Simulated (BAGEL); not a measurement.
**RI-MP2/cc-pVDZ (density fitting with qzvpp-jkfit) run of CH5BN2 (SMILES N#C[BH2-][NH3+])**

Aim: the energy change on altering one bond length of CH5BN2 at RI-MP2/cc-pVDZ (density fitting with qzvpp-jkfit), from 2 runs. 

The results are computed with BAGEL 1.2.2.

3 further runs of the same task are left out: 2 that didn't finish, 1 set aside as unsound or not needed.

### Step 1. Starting point

CH5BN2: 9 atoms, total charge 0, spin state singlet. SMILES: `N#C[BH2-][NH3+]`. The shape is that of a GFN2-xTB optimisation.

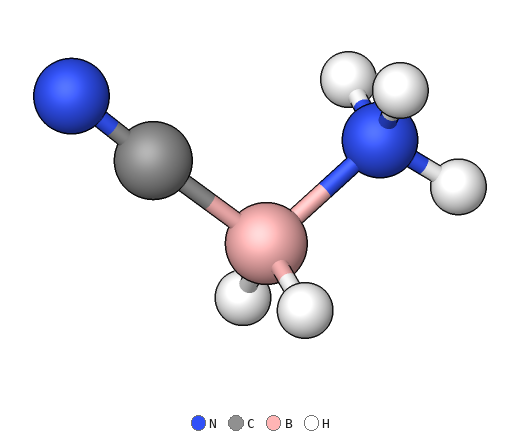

The structure, seen from a chosen angle (nitrogen blue, carbon grey, boron pink, hydrogen white).

### Step 2. The energy at RI-MP2/cc-pVDZ (density fitting with qzvpp-jkfit)

Input file input.json:

```json
{ "bagel" : [

{
  "title" : "molecule",
  "basis" : "cc-pvdz.json",
  "df_basis" : "qzvpp-jkfit",
  "angstrom" : true,
  "geometry" : [
    { "atom" : "N", "xyz" : [       2.091020,      -1.138890,      -1.100720 ] },
    { "atom" : "C", "xyz" : [       1.358000,      -0.360970,      -0.676530 ] },
    { "atom" : "B", "xyz" : [       0.336910,       0.649520,      -0.093730 ] },
    { "atom" : "N", "xyz" : [      -0.927070,      -0.289700,       0.408360 ] },
    { "atom" : "H", "xyz" : [      -0.087930,       1.383130,      -0.929170 ] },
    { "atom" : "H", "xyz" : [       0.760870,       1.203100,       0.870780 ] },
    { "atom" : "H", "xyz" : [      -0.589240,      -0.946050,       1.105580 ] },
    { "atom" : "H", "xyz" : [      -1.291650,      -0.800160,      -0.390120 ] },
    { "atom" : "H", "xyz" : [      -1.650910,       0.300020,       0.805560 ] }
  ]
},

{ "title" : "hf" },

{ "title" : "mp2", "ncore" : 4 }

]}
```

The basis set cc-pVDZ is read from a file made from the Basis Set Exchange's data (not shown).

Command:

```bash
$ BAGEL_NUM_THREADS=1 BAGEL input.json > input.out
```

Output:

```text
* using 1 threads per process

  ===============================================================
  ===============================================================

  *** Geometry ***

  { "atom" : "N", "xyz" : [      3.951455,     -2.152190,     -2.080059 ] },
  { "atom" : "C", "xyz" : [      2.566248,     -0.682134,     -1.278456 ] },
  { "atom" : "B", "xyz" : [      0.636668,      1.227415,     -0.177124 ] },
  { "atom" : "N", "xyz" : [     -1.751908,     -0.547454,      0.771689 ] },
  { "atom" : "H", "xyz" : [     -0.166164,      2.613737,     -1.755877 ] },
  { "atom" : "H", "xyz" : [      1.437836,      2.273530,      1.645536 ] },
  { "atom" : "H", "xyz" : [     -1.113502,     -1.787775,      2.089243 ] },
  { "atom" : "H", "xyz" : [     -2.440865,     -1.512083,     -0.737220 ] },
  { "atom" : "H", "xyz" : [     -3.119768,      0.566956,      1.522288 ] },

  Number of auxiliary basis functions:      394

  Since a DF basis is specified, we compute 2- and 3-index integrals:
    o Being stored without compression. Storage requirement is 0.021 GB

  Number of basis functions:       81
  Number of electrons      :       30

    * METHOD: MOLECULE                             0.22

  *** RHF ***

  === Nuclear Repulsion ===
    99.7180088559

      * DIIS with orbital gradients will be used.

  === RHF iteration (cc-pvdz.json) ===
      0       -174.18338467          0.01696471           0.04
      1       -174.33706853          0.01134742           0.04
      2       -174.39305468          0.00255453           0.04
      3       -174.39627085          0.00115997           0.04
      4       -174.39689100          0.00017475           0.04
      5       -174.39691446          0.00005273           0.04
      6       -174.39691684          0.00001724           0.04
      7       -174.39691722          0.00000454           0.04
      8       -174.39691725          0.00000285           0.04
      9       -174.39691726          0.00000155           0.04
     10       -174.39691726          0.00000064           0.04
     11       -174.39691726          0.00000021           0.04
     12       -174.39691726          0.00000006           0.04
     13       -174.39691726          0.00000002           0.04
     14       -174.39691726          0.00000001           0.04
    * SCF iteration converged.

    * Permanent dipole moment:
           (    2.659705,     0.192930,    -1.235526) a.u.

    * METHOD: HF                                   0.72

  *** RHF ***

  === Nuclear Repulsion ===
    99.7180088559

      * DIIS with orbital gradients will be used.

  === RHF iteration (cc-pvdz.json) ===
      0       -174.39691726          0.00000000           0.04
    * SCF iteration converged.

    * Permanent dipole moment:
           (    2.659705,     0.192930,    -1.235526) a.u.

  === DF-MP2 calculation ===

    * freezing 4 orbitals
    * 3-index integral transformation done
    * assembly done

      MP2 correlation energy:   -0.5575507783      0.03

      MP2 total energy:       -174.9544680425

    * METHOD: MP2                                  0.13

  ===============================================================
```

Wall time 1.3 s (1 thread of Intel Xeon Platinum 8259CL at 2.50GHz (Skylake/Cascade Lake), shared host); peak memory 0.091 GiB.

### Step 3. The distorted shape, same level

Input file job.json:

```json
{ "bagel": [

{
  "title": "molecule",
  "basis": "cc-pvdz.json",
  "df_basis": "qzvpp-jkfit",
  "angstrom": "true",
  "geometry": [
    { "atom": "N", "xyz": [    2.452975,   -1.433779,   -1.299339 ] },
    { "atom": "C", "xyz": [    1.719955,   -0.655859,   -0.875149 ] },
    { "atom": "B", "xyz": [    0.698865,    0.354631,   -0.292349 ] },
    { "atom": "N", "xyz": [   -0.565115,   -0.584589,    0.209741 ] },
    { "atom": "H", "xyz": [    0.274025,    1.088241,   -1.127789 ] },
    { "atom": "H", "xyz": [    1.122825,    0.908211,    0.672161 ] },
    { "atom": "H", "xyz": [   -0.227285,   -1.240939,    0.906961 ] },
    { "atom": "H", "xyz": [   -0.929695,   -1.095049,   -0.588739 ] },
    { "atom": "H", "xyz": [   -1.650910,    0.300020,    0.805560 ] }
  ]
},
{
  "title": "hf"
},
{
  "title": "mp2",
  "ncore": 4
}

]}
```

The basis set cc-pVDZ is read from a file made from the Basis Set Exchange's data (not shown).

Command:

```bash
$ BAGEL_NUM_THREADS=1 BAGEL job.json > job.out
```

Output:

```text
* using 1 threads per process

  ===============================================================
  ===============================================================

  *** Geometry ***

  { "atom" : "N", "xyz" : [      4.635451,     -2.709450,     -2.455395 ] },
  { "atom" : "C", "xyz" : [      3.250244,     -1.239394,     -1.653792 ] },
  { "atom" : "B", "xyz" : [      1.320663,      0.670155,     -0.552460 ] },
  { "atom" : "N", "xyz" : [     -1.067913,     -1.104713,      0.396353 ] },
  { "atom" : "H", "xyz" : [      0.517832,      2.056477,     -2.131212 ] },
  { "atom" : "H", "xyz" : [      2.121832,      1.716270,      1.270200 ] },
  { "atom" : "H", "xyz" : [     -0.429506,     -2.345035,      1.713908 ] },
  { "atom" : "H", "xyz" : [     -1.756869,     -2.069343,     -1.112555 ] },
  { "atom" : "H", "xyz" : [     -3.119768,      0.566956,      1.522288 ] },

  Number of auxiliary basis functions:      394

  Since a DF basis is specified, we compute 2- and 3-index integrals:
    o Being stored without compression. Storage requirement is 0.021 GB

  Number of basis functions:       81
  Number of electrons      :       30

    * METHOD: MOLECULE                             0.22

  *** RHF ***

  === Nuclear Repulsion ===
    97.9585393782

      * DIIS with orbital gradients will be used.

  === RHF iteration (cc-pvdz.json) ===
      0       -174.06003988          0.01757030           0.04
      1       -174.22651458          0.01215283           0.04
      2       -174.29380624          0.00235385           0.04
      3       -174.29711106          0.00113773           0.04
      4       -174.29776237          0.00030121           0.04
      5       -174.29782426          0.00008089           0.04
      6       -174.29783166          0.00003136           0.04
      7       -174.29783304          0.00000824           0.04
      8       -174.29783313          0.00000512           0.04
      9       -174.29783316          0.00000300           0.04
     10       -174.29783318          0.00000131           0.04
     11       -174.29783318          0.00000044           0.04
     12       -174.29783318          0.00000017           0.04
     13       -174.29783318          0.00000005           0.04
     14       -174.29783318          0.00000002           0.04
     15       -174.29783318          0.00000001           0.04
     16       -174.29783318          0.00000000           0.04
    * SCF iteration converged.

    * Permanent dipole moment:
           (    2.788768,     0.074580,    -1.307528) a.u.

    * METHOD: HF                                   0.77

  *** RHF ***

  === Nuclear Repulsion ===
    97.9585393782

      * DIIS with orbital gradients will be used.

  === RHF iteration (cc-pvdz.json) ===
      0       -174.29783318          0.00000000           0.04
    * SCF iteration converged.

    * Permanent dipole moment:
           (    2.788767,     0.074580,    -1.307527) a.u.

  === DF-MP2 calculation ===

    * freezing 4 orbitals
    * 3-index integral transformation done
    * assembly done

      MP2 correlation energy:   -0.5719621185      0.03

      MP2 total energy:       -174.8697952992

    * METHOD: MP2                                  0.13

  ===============================================================
```

It took 1.4 s on 1 thread of Intel Xeon Platinum 8259CL at 2.50GHz (Skylake/Cascade Lake), shared host; peak memory 0.091 GiB.

### Step 4. Results

Level: RI-MP2/cc-pVDZ (density fitting with qzvpp-jkfit), 4 core orbitals frozen.

| quantity | value |
| --- | --- |
| first shape: total energy | -174.95447 Eh |
| first shape: correlation energy (4 core orbitals frozen) | -557.6 mEh |
| distorted shape: total energy | -174.86980 Eh |
| distorted shape: correlation energy (4 core orbitals frozen) | -572.0 mEh |
| energy change with the N4–H9 bond stretched from 1.015 to 1.522 Å | 2.304 eV |

**Reading.** With the N4–H9 bond stretched from 1.015 to 1.522 Å the energy rises by 2.30 eV (53 kcal/mol). The first shape isn't relaxed at this level, so the change isn't measured from a minimum.
